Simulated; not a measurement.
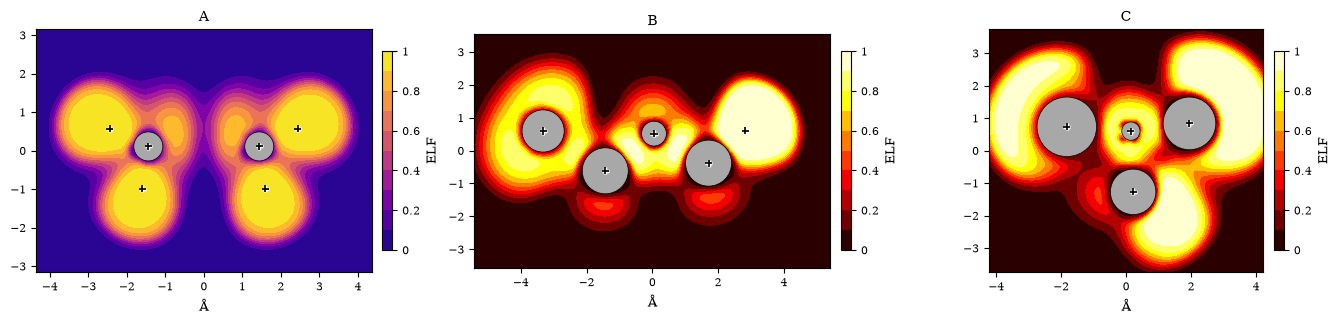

The electron localisation function of 3 systems, each on a plane through atoms (crosses mark nuclei in the plane; grey discs cover the cores).

Level of theory: isolated molecule in a Gaussian basis; Kohn-Sham density functional theory, functional PBE0.

System 1: CH7BrSi2, the plane of atoms C1, Si4 and Br2. Geometry: PBE0-D3(BJ)/pcseg-1.

```xyz
11

C     0.2538    0.9436    0.5501
Br    3.4857    0.0162    0.2874
Si   -1.3675    1.1342    1.4946
Si    1.6307    0.1733    1.5419
H    -1.1623    2.0002    2.6929
H    -2.4053    1.7545    0.6211
H    -1.8537   -0.2014    1.9506
H     0.5810    1.9329    0.1996
H     0.0758    0.3294   -0.3442
H     1.9714    1.0080    2.7255
H     1.2750   -1.2056    1.9730
```

System 2: AlGaH2OSi, the plane of atoms O3, Al1 and Si4. Geometry: B3LYP/6-31G*.

```xyz
6

Al   -3.2628   -1.1639   -0.7205
Ga   -0.6771    0.6407    1.3602
O    -1.9002   -0.3176    0.1369
Si   -0.6593   -0.5361   -1.2461
H    -0.1945    0.9176   -1.2630
H     0.4646   -1.0623   -0.3570
```

System 3: C2H5Al2 (doublet), the plane of atoms H8, C2 and H9. Geometry: PBE0-D3(BJ)/def2-SVP.

```yaml
atoms:
  - { symbol: C, position_ang: [-0.8166, 2.1395, -2.6129] }
  - { symbol: C, position_ang: [0.6186, -0.3557, -2.7232] }
  - { symbol: Al, position_ang: [1.0239, 1.5213, -2.2948] }
  - { symbol: Al, position_ang: [-1.0023, 0.4137, -3.6029] }
  - { symbol: H, position_ang: [-1.4082, 1.9382, -1.6899] }
  - { symbol: H, position_ang: [-1.1171, 3.1335, -2.9732] }
  - { symbol: H, position_ang: [2.3988, 2.3041, -2.1134] }
  - { symbol: H, position_ang: [1.3115, -1.0889, -3.1597] }
  - { symbol: H, position_ang: [0.1821, -0.8266, -1.8122] }
```

**Match each panel to its system.**

Panel A is system 3, C2H5Al2: the plane holds C and H. C–H (1.10 Å): the ELF climbs to about 1 towards the hydrogen, as it does in any bond to H; an ordinary covalent bond to hydrogen. Panel B is system 1, CH7BrSi2: the plane holds C, Br, Si and H. C–Si (1.86 Å): the ELF peaks at about 0.95 between the atoms, as expected for a shared electron pair. Panel C is system 2, AlGaH2OSi: the plane holds Al, Ga, O and Si. Al–O (1.82 Å): the ELF peaks at about 0.85 in the valence shell of O, 0.6 Å from its nucleus, and is about 0.50 at the midpoint.

Cost: 3 timed runs behind this (inputs of 6 to 11 atoms) took 9.6 to 13 s of wall time each, on 2 threads of Arm Neoverse V1 or Arm Neoverse V2. Launch command: `dft run input.yaml --threads 2 --pin off --max-ram 4350MiB --events-out events.jsonl --progress --plain --runs-dir runs`. The hosts were shared with other jobs. The program was a development build.
